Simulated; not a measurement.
## Electronic structure of CH₅BF₂S in real space

Input

```
crystal:
  periodic: [false, false, false]
  atoms:
    - {symbol: B, position_ang: [-0.800301, 0.191478, -0.028233]}
    - {symbol: C, position_ang: [0.774380, 0.034961, -0.796394]}
    - {symbol: F, position_ang: [-1.718967, -0.387655, -0.824230]}
    - {symbol: F, position_ang: [-0.970620, 1.477265, 0.334145]}
    - {symbol: H, position_ang: [0.334008, -0.586603, 0.400179]}
    - {symbol: S, position_ang: [-0.638224, -0.994509, 1.675121]}
    - {symbol: H, position_ang: [1.622984, 0.528952, -0.322858]}
    - {symbol: H, position_ang: [1.062803, -0.927607, -1.220970]}
    - {symbol: H, position_ang: [0.433099, 0.667696, -1.621392]}
    - {symbol: H, position_ang: [-0.099362, -0.003978, 2.404632]}
basis:
  gaussian: {orbitals: def2-TZVPP}
hamiltonian: {xc: pbe0, dispersion: d4}
output: {orbitals: {seedname: orbitals}}
```

Run with:

```sh
dft run in.yaml --threads 4 --pin off --events-out ev --progress --plain --max-ram 9574MiB
```

A transition-state structure; geometry: PBE0-D4/def2-TZVP.

The calculation used an electronic-structure code, RKS PBE0-D4/def2-TZVPP.

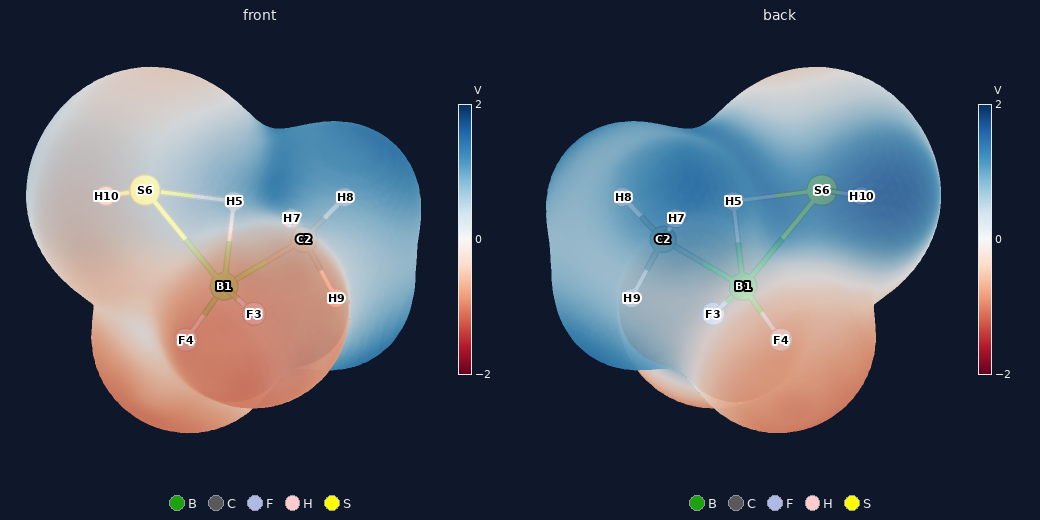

Figure 1. The electrostatic potential painted on the density surface at 0.002 e/bohr³, seen from the front and from behind; the colour scale runs from red (negative) to blue (positive).

### Describe the electrostatic potential map.

The most negative region (about −1.0 V) lies over F3 and F4, the most positive (about +1.6 V) over H10.

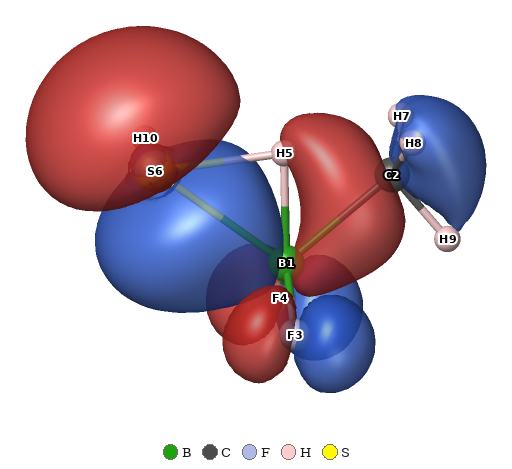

Figure 2. The HOMO−1 at ±0.08 Å⁻³ᐟ² (red and blue are the two phases), seen at an oblique angle.

### Where does this orbital lie, and at what energy?

Its weight (Hirshfeld) is mainly on S6 (about 60 %), B1 (about 10 %), F4 (about 10 %), C2 (about 10 %) and F3 (about 5 %). Its energy is −8.47 eV.

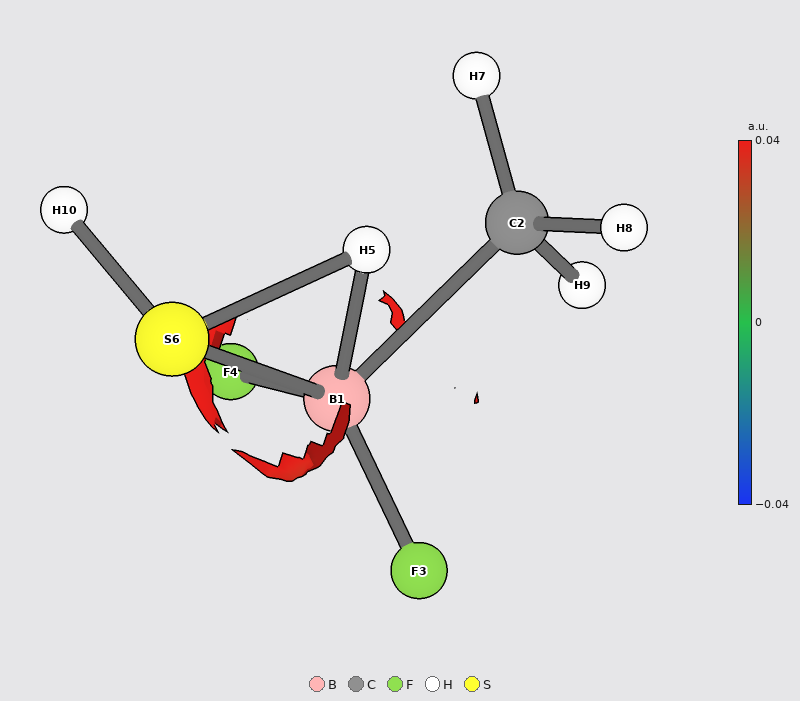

Figure 3. Non-covalent interaction (NCI) plot: the surface where the reduced density gradient is 0.5, for densities under 0.05 a.u., coloured by sign(λ₂)ρ; seen at a tilt.

### What holds or crowds the atoms apart from the covalent bonds?

- Near B1, F3 and S6: mostly steric crowding (olive to red)
- Near B1, F4 and S6: mostly steric crowding (olive to red)

The PBE0-D4/def2-TZVPP run behind this (10 atoms in its input) took 4.1 s (wall time) on 4 threads of Arm Neoverse N1. The host was shared with other jobs. The program was a development build.
